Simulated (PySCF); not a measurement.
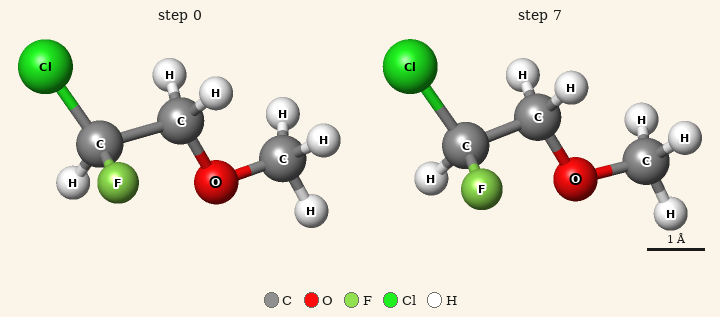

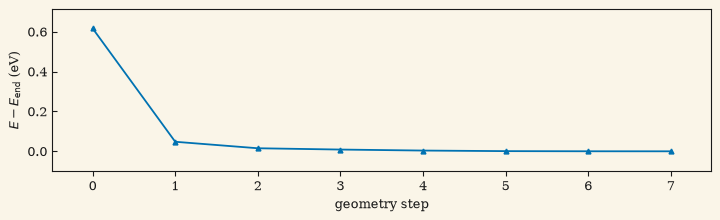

First and last geometry of a relaxation of C3H6ClFO, with the history of the run. Style: ball-and-stick. Shown at a tilt.

The start comes from MMFF94s. Its atoms were then displaced at random by about 0.03 Å.

These are results of PySCF 2.14.0, density-fitted response routines, PBE0-D3(BJ)/def2-SVP geometry optimisation, gas phase, not measurements. 

Q: Read the history and describe the run.

A: It converged. Over 7 geometry steps the energy falls by 0.617 eV. The largest moves after the best rigid fit, 0.17 Å, are those of F and Cl atoms. Largest moves by element: F 0.17 Å, Cl 0.17 Å, C 0.14 Å, H 0.13 Å, O 0.09 Å. Among the contacts that change: C–C 1.655 → 1.509 Å, C–Cl 1.696 → 1.783 Å, C–H 1.151 → 1.108 Å, C–O 1.357 → 1.395 Å. Bond angles that change, for instance: O–C–H 119.6° → 112.0°, C–C–H 104.1° → 111.5°, H–C–H 101.7° → 108.6°. The run took 39 s on 1 thread of Arm Neoverse V2 (shared host).
